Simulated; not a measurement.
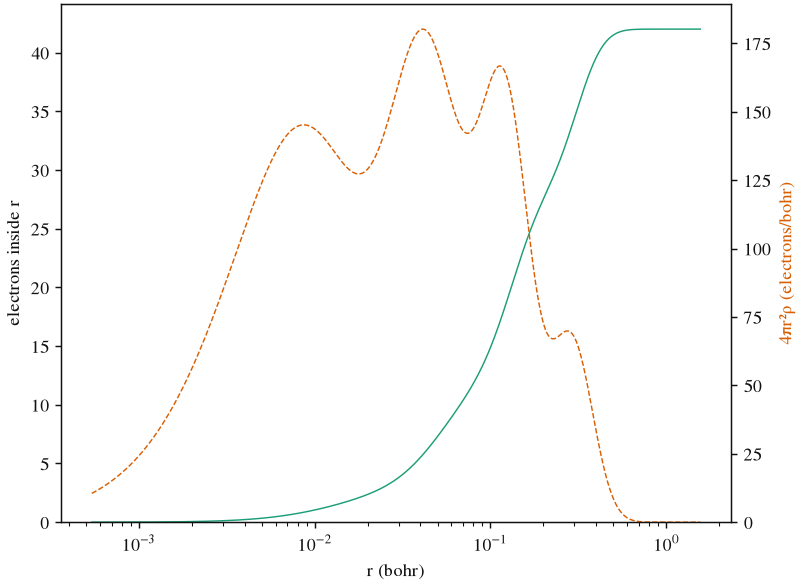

System: the Np⁵¹⁺ ion, configuration [Kr] 4d6 (4d3/2: 4, 4d5/2: 2). Level of theory: Dirac Kohn-Sham, PBE, spin-unpolarised, spherical densities, finite nucleus. Computed with the in-house radial solver.

The plot shows the number of electrons inside radius r (solid) and the radial density 4πr²ρ (dashed).

What does the plot show?

Answer. The count levels off at 42 electrons. Half of them lie within 0.138 bohr, 90 % within 0.357 bohr and 99 % within 0.512 bohr. The radial density has minima at 0.0178, 0.0737 and 0.228 bohr, where the count stands at 2.1, 10.9 and 29.4; these part the shells that the density resolves.

Time and hardware: the run behind this needed 0.11 s on one thread (processor not recorded).
